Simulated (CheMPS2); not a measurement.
# NH3 (ammonia): DMRG/6-31G

Aim: the energy change on altering one bond length of NH3 (ammonia) at DMRG/6-31G, from 2 runs. 

The results are computed with CheMPS2 1.8.12.

4 further runs of the same task are left out: 1 that didn't finish, 3 set aside as unsound or not needed.

## (1) Starting point

NH3: 4 atoms, total charge 0, spin state singlet. As SMILES, `N`. The coordinates come from a GFN2-xTB relaxation.

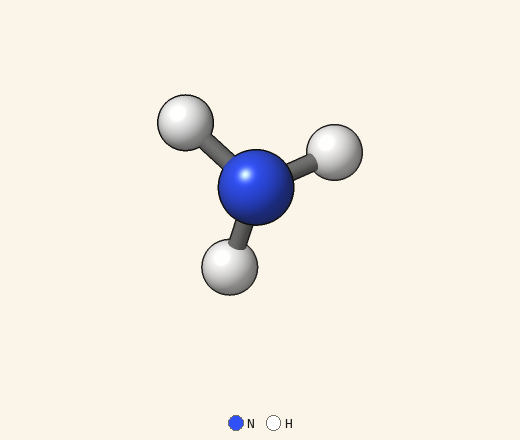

The structure, seen from a chosen angle (nitrogen blue, hydrogen white).

## (2) The energy at DMRG/6-31G

integrals.py

```python
from pyscf import ao2mo, cc, dft, gto, mcscf, mp, scf
from pyscf.tools import fcidump

mol = gto.M(atom="""
N     -0.12880373     0.45888219     0.20420381
H      0.92961297    -0.56780601     1.42368187
H     -1.68556011    -0.56808947    -0.22364909
H      0.88475087     0.67699438    -1.40423659
""", basis="6-31g", unit="bohr", charge=0, verbose=3, max_memory=2000)
print("basis functions = %d" % (mol.nao))
mf = scf.RHF(mol)
mf.conv_tol = 1e-10
mf.max_cycle = 200
mf.kernel()
if not mf.converged:
    mf = mf.newton().run(mf.mo_coeff, mf.mo_occ)
print(f"E(SCF) = {mf.e_tot:.10f}")
ref = mf
pt = mp.MP2(ref, frozen=1).run()
mycc = cc.CCSD(ref, frozen=1)
mycc.max_cycle = 150
mycc.kernel()
print("E(MP2) = %.10f" % (pt.e_tot))
if mycc.converged:
    print(f"CCSD total energy = {mycc.e_tot:.10f}")
    print(f"E(CCSD(T)) = {mycc.e_tot + mycc.ccsd_t():.10f}")
    print(f"T1 diagnostic = {mycc.get_t1_diagnostic():.4f}")
ks = dft.RKS(mol, xc="m06l").set(conv_tol=1e-9, verbose=3).run()
if ks.converged:
    print(f"E(M06-L) = {ks.e_tot:.8f}")
ks = dft.RKS(mol, xc="hse06").set(conv_tol=1e-9, verbose=3).run()
if ks.converged:
    print(f"E(HSE06) = {ks.e_tot:.8f}")
ks = dft.RKS(mol, xc="camb3lyp").set(conv_tol=1e-9, verbose=3).run()
if ks.converged:
    print(f"E(CAM-B3LYP) = {ks.e_tot:.8f}")
ks = dft.RKS(mol, xc="wb97x").set(conv_tol=1e-9, verbose=3).run()
if ks.converged:
    print("E(wB97X) = %.8f" % (ks.e_tot))
occ_no, mo = mcscf.addons.make_natural_orbitals(cc.CCSD(mf, frozen=1).run())
mf.mo_coeff = mo
cas = mcscf.CASCI(mf, 14, 8)
h1, ecore = cas.get_h1eff()
fcidump.from_integrals("FCIDUMP", h1, cas.get_h2eff(), 14, 8, nuc=ecore, ms=0)
ci = mcscf.CASCI(mf, 14, (4, 4))
ci.fix_spin_(ss=0)
ci.fcisolver.conv_tol = 1e-10
ci.fcisolver.max_cycle = 200
ci.kernel()
print(f"FCI energy = {ci.e_tot:.10f}")
```

dmrg.input

```
FCIDUMP = FCIDUMP
GROUP = 0
MULTIPLICITY = 1
NELECTRONS = 8
IRREP = 0
EXCITATION = 0
SWEEP_STATES = 1125, 1500, 1500
SWEEP_ENERGY_CONV = 1e-04, 1e-04, 1e-06
SWEEP_MAX_SWEEPS = 3, 3, 6
SWEEP_NOISE_PREFAC = 0.05, 0.005, 0.0
SWEEP_DVDSON_RTOL = 1e-04, 1e-04, 1e-05
NOCC = 0
NACT = 14
NVIR = 0
MOLCAS_FIEDLER = TRUE
PRINT_CORR = TRUE
TMP_FOLDER = .
```

The run is started by

```sh
$ python integrals.py && chemps2 --file=dmrg.input
```

Output:

```text
$ python integrals.py
basis functions = 15
converged SCF energy = -56.1618816900849
E(SCF) = -56.1618816901
E(RMP2) = -56.2776240546828  E_corr = -0.115742364597899
E(SCS-RMP2) = -56.2802577226863  E_corr = -0.118376032601347
E(CCSD) = -56.29041855649874  E_corr = -0.1285368664138003
E(MP2) = -56.2776240547
CCSD total energy = -56.2904185565
CCSD(T) correction = -0.00141218237892495
E(CCSD(T)) = -56.2918307389
T1 diagnostic = 0.0058
converged SCF energy = -56.5207912260196
E(M06-L) = -56.52079123
converged SCF energy = -56.463123231632
E(HSE06) = -56.46312323
converged SCF energy = -56.4975997056865
E(CAM-B3LYP) = -56.49759971
converged SCF energy = -56.5101878215169
E(wB97X) = -56.51018782
E(CCSD) = -56.29041855649874  E_corr = -0.1285368664138003
CASCI E = -56.2922614823058  E(CI) = -20.3730086030136  S^2 = 0.0000000
FCI energy = -56.2922614823

$ chemps2 --file=dmrg.input

Running chemps2 version 1.8.12 () with the following options:

   FCIDUMP            = FCIDUMP
   GROUP              = c1
   MULTIPLICITY       = 1
   NELECTRONS         = 8
   IRREP              = A
   EXCITATION         = 0
   SWEEP_STATES       = [ 1125 ; 1500 ; 1500 ]
   SWEEP_ENERGY_CONV  = [ 0.0001 ; 0.0001 ; 1e-06 ]
   SWEEP_MAX_SWEEPS   = [ 3 ; 3 ; 6 ]
   SWEEP_NOISE_PREFAC = [ 0.05 ; 0.005 ; 0 ]
   SWEEP_DVDSON_RTOL  = [ 0.0001 ; 0.0001 ; 1e-05 ]
   NOCC               = [ 0 ]
[... 47 lines left out ...]
***     Minimum energy           = -56.2919848911077
[... 29 lines left out ...]
***     Minimum energy           = -56.2922614304642
[... 7 lines left out ...]
***     Minimum energy           = -56.2922614764381
[... 6 lines left out ...]
***     Minimum energy           = -56.292261476438
[... 8 lines left out ...]
***     Maximum discarded weight during the last sweep     = 0
[... 6 lines left out ...]
***     Maximum discarded weight = 0
[... 6 lines left out ...]
***     Maximum discarded weight = 0
[... 13 lines left out ...]
***     Minimum energy           = -56.2922614822775
[... 6 lines left out ...]
***     Minimum energy           = -56.2922614823032
[... 8 lines left out ...]
***     Maximum discarded weight during the last sweep     = 0
[... 83 lines left out ...]
   -0.000070    0.003172    0.003412    0.003412    0.001239    0.001239    0.001661    0.005546
    0.003172   -0.000130    0.004648    0.004646    0.002089    0.002091    0.008079    0.002512
    0.003412    0.004648   -0.000139    0.005066    0.002013    0.010486    0.002210    0.001468
[... 10 lines of this table left out ...]
    0.000061    0.000088    0.000055    0.000055    0.000026    0.000026    0.000063    0.000029

   Columns 9 to 14

    0.000262    0.000262    0.000471    0.000208    0.000208    0.000061
    0.000648    0.000648    0.000420    0.000073    0.000073    0.000088
    0.000813    0.001724    0.000454    0.000190    0.000085    0.000055
[... 10 lines of this table left out ...]
    0.000024    0.000024    0.000021    0.000050    0.000050   -0.000000

--------------------------------------------------------
Two-orbital mutual information = 0.5 * ( s1(i) + s1(j) - s2(i,j) ) * ( 1 - delta(i,j) )
Hamiltonian index order is used!

   Columns 1 to 8

    0           0.006624    0.007051    0.007057    0.007061    0.007060    0.005288    0.023427
    0.006624    0           0.010174    0.010396    0.008570    0.008576    0.039015    0.011374
    0.007051    0.010174    0           0.010635    0.007634    0.059445    0.011362    0.006249
[... 10 lines of this table left out ...]
    0.000133    0.000427    0.000300    0.000299    0.000099    0.000095    0.000242    0.000073

   Columns 9 to 14

    0.000870    0.000870    0.001209    0.000577    0.000577    0.000133
    0.001721    0.001722    0.001761    0.000268    0.000267    0.000427
    0.002341    0.008025    0.001823    0.001077    0.000319    0.000300
[... 10 lines of this table left out ...]
    0.000104    0.000102    0.000118    0.000180    0.000174    0

--------------------------------------------------------
```

It took 9.6 min on 1 thread of Intel Xeon Platinum 8488C (Sapphire Rapids), shared host; peak memory 0.41 GiB.

## (3) The distorted shape: a single-point energy at DMRG/6-31G

prepare.py

```python
from pyscf import ao2mo, cc, dft, gto, mcscf, mp, scf
from pyscf.tools import fcidump

geom = """
N     -0.336352     0.185116     0.533663
H      0.223738    -0.358184     1.178983
H     -1.160152    -0.358334     0.307253
H      0.468190     0.358250    -0.743090
"""
mol = gto.M(
    atom=geom,
    basis="6-31g",
    charge=0,
    verbose=3,
)
print("basis functions                = %d" % (mol.nao))
mf = scf.RHF(mol)
mf.conv_tol = 1e-10
mf.max_cycle = 200
mf.kernel()
if not mf.converged:
    mf = mf.newton().run(mf.mo_coeff, mf.mo_occ)
print(f"E(HF)                          = {mf.e_tot:.10f}")
ref = mf
pt = mp.MP2(ref, frozen=1).run()
mycc = cc.CCSD(ref, frozen=1)
mycc.max_cycle = 150
mycc.kernel()
print("MP2 total energy               = %.10f" % (pt.e_tot))
if mycc.converged:
    print("CCSD total energy              = %.10f" % (mycc.e_tot))
    print("CCSD(T) total energy           = %.10f" % (mycc.e_tot + mycc.ccsd_t()))
    print("T1                             = %.4f" % (mycc.get_t1_diagnostic()))
ks = dft.RKS(mol, xc="m06l").set(conv_tol=1e-9, verbose=3).run()
if ks.converged:
    print("E(M06-L)                       = %.8f" % (ks.e_tot))
ks = dft.RKS(mol, xc="hse06").set(conv_tol=1e-9, verbose=3).run()
if ks.converged:
    print(f"E(HSE06)                       = {ks.e_tot:.8f}")
ks = dft.RKS(mol, xc="camb3lyp").set(conv_tol=1e-9, verbose=3).run()
if ks.converged:
    print(f"E(CAM-B3LYP)                   = {ks.e_tot:.8f}")
ks = dft.RKS(mol, xc="wb97x").set(conv_tol=1e-9, verbose=3).run()
if ks.converged:
    print(f"E(wB97X)                       = {ks.e_tot:.8f}")
occ_no, mo = mcscf.addons.make_natural_orbitals(mp.MP2(mf, frozen=1).run())
mf.mo_coeff = mo
cas = mcscf.CASCI(mf, 14, 8)
h1, ecore = cas.get_h1eff()
fcidump.from_integrals("FCIDUMP", h1, cas.get_h2eff(), 14, 8, nuc=ecore, ms=0)
ci = mcscf.CASCI(mf, 14, (4, 4))
ci.fix_spin_(ss=0)
ci.fcisolver.conv_tol = 1e-10
ci.fcisolver.max_cycle = 200
ci.kernel()
print(f"exact diagonalisation          = {ci.e_tot:.10f}")
```

chemps2.input

```
FCIDUMP = FCIDUMP
GROUP = 0
MULTIPLICITY = 1
NELECTRONS = 8
IRREP = 0
EXCITATION = 0
SWEEP_STATES = 750, 1125, 1500, 1500
SWEEP_ENERGY_CONV = 1e-04, 1e-04, 1e-04, 1e-06
SWEEP_MAX_SWEEPS = 4, 4, 2, 6
SWEEP_NOISE_PREFAC = 0.05, 0.05, 0.005, 0.0
SWEEP_DVDSON_RTOL = 1e-04, 1e-04, 1e-04, 1e-05
NOCC = 0
NACT = 14
NVIR = 0
MOLCAS_FIEDLER = TRUE
PRINT_CORR = TRUE
TMP_FOLDER = .
```

The run is started by

```sh
$ python prepare.py && chemps2 --file=chemps2.input
```

Output:

```text
$ python prepare.py
basis functions                = 15
converged SCF energy = -56.0661766636164
E(HF)                          = -56.0661766636
E(RMP2) = -56.1967926113089  E_corr = -0.130615947692433
E(SCS-RMP2) = -56.2006451058449  E_corr = -0.134468442228434
E(CCSD) = -56.21557066061028  E_corr = -0.1493939969938442
MP2 total energy               = -56.1967926113
CCSD total energy              = -56.2155706606
CCSD(T) correction = -0.00279776634963125
CCSD(T) total energy           = -56.2183684270
T1                             = 0.0125
converged SCF energy = -56.438085212491
E(M06-L)                       = -56.43808521
converged SCF energy = -56.3801802629579
E(HSE06)                       = -56.38018026
converged SCF energy = -56.4144096838752
E(CAM-B3LYP)                   = -56.41440968
converged SCF energy = -56.4245377330677
E(wB97X)                       = -56.42453773
E(RMP2) = -56.1967926113089  E_corr = -0.130615947692433
E(SCS-RMP2) = -56.2006451058449  E_corr = -0.134468442228434
CASCI E = -56.2189998728581  E(CI) = -19.2936020383435  S^2 = 0.0000000
exact diagonalisation          = -56.2189998729

$ chemps2 --file=chemps2.input

Running chemps2 version 1.8.12 () with the following options:

[... 60 lines left out ...]
***     Maximum discarded weight = 0
[... 29 lines left out ...]
***     Maximum discarded weight = 2.01499395464488e-17
[... 7 lines left out ...]
***     Maximum discarded weight = 5.40674381472134e-31
[... 6 lines left out ...]
***     Maximum discarded weight = 5.40631079142416e-31
[... 13 lines left out ...]
***     Minimum energy           = -56.2189998714026
[... 6 lines left out ...]
***     Minimum energy           = -56.2189998714026
[... 8 lines left out ...]
***     Maximum discarded weight during the last sweep     = 0
[... 6 lines left out ...]
***     Maximum discarded weight = 0
[... 6 lines left out ...]
***     Maximum discarded weight = 0
[... 13 lines left out ...]
***     Minimum energy           = -56.2189998728833
[... 6 lines left out ...]
***     Minimum energy           = -56.2189998728858
[... 8 lines left out ...]
***     Maximum discarded weight during the last sweep     = 0
[... 83 lines left out ...]
   -0.000081    0.003766    0.003878    0.003077    0.001733    0.001354    0.001420    0.007372
    0.003766   -0.000175    0.006375    0.003827    0.002055    0.002661    0.012243    0.001735
    0.003878    0.006375   -0.000156    0.003527    0.001526    0.011794    0.002404    0.001903
[... 10 lines of this table left out ...]
    0.000100    0.000297    0.000093    0.000071    0.000152    0.000059    0.000050    0.000071

   Columns 9 to 14

    0.000355    0.000244    0.000532    0.000170    0.000204    0.000100
    0.001016    0.000392    0.000497    0.000075    0.000131    0.000297
    0.001295    0.000499    0.000712    0.000035    0.000386    0.000093
[... 10 lines of this table left out ...]
    0.000047    0.000009    0.000032    0.000028    0.000080   -0.000000

--------------------------------------------------------
Two-orbital mutual information = 0.5 * ( s1(i) + s1(j) - s2(i,j) ) * ( 1 - delta(i,j) )
Hamiltonian index order is used!

   Columns 1 to 8

    0           0.007852    0.008015    0.006659    0.007105    0.007630    0.006673    0.027945
    0.007852    0           0.014224    0.008177    0.008722    0.011780    0.056706    0.009135
    0.008015    0.014224    0           0.006576    0.004947    0.062049    0.011313    0.009648
[... 10 lines of this table left out ...]
    0.000247    0.001635    0.000476    0.000234    0.000441    0.000157    0.000177    0.000209

   Columns 9 to 14

    0.001041    0.000764    0.001424    0.000399    0.000489    0.000247
    0.003342    0.000880    0.002025    0.000226    0.000552    0.001635
    0.008285    0.001073    0.003182    0.000062    0.002149    0.000476
[... 10 lines of this table left out ...]
    0.000177    0.000091    0.000147    0.000095    0.000245    0

--------------------------------------------------------
```

Wall time 4.5 min (1 thread of Intel Xeon Platinum 8488C (Sapphire Rapids), shared host); peak memory 0.43 GiB.

## (4) Outcome

At DMRG/6-31G, 1 core orbital frozen:

| quantity | value |
| --- | --- |
| run 1, DMRG/6-31G: total energy | -56.29226 Eh |
| run 1, DMRG/6-31G: T1 diagnostic of the CCSD step | 0.006 |
| distorted shape: total energy | -56.21900 Eh |
| distorted shape: T1 diagnostic of the CCSD step | 0.013 |
| energy change with the N1–H4 bond stretched from 1.013 to 1.519 Å | 1.994 eV |

**Reading.** With the N1–H4 bond stretched from 1.013 to 1.519 Å the energy rises by 1.99 eV (46 kcal/mol). The first shape isn't relaxed at this level, so the change isn't measured from a minimum.
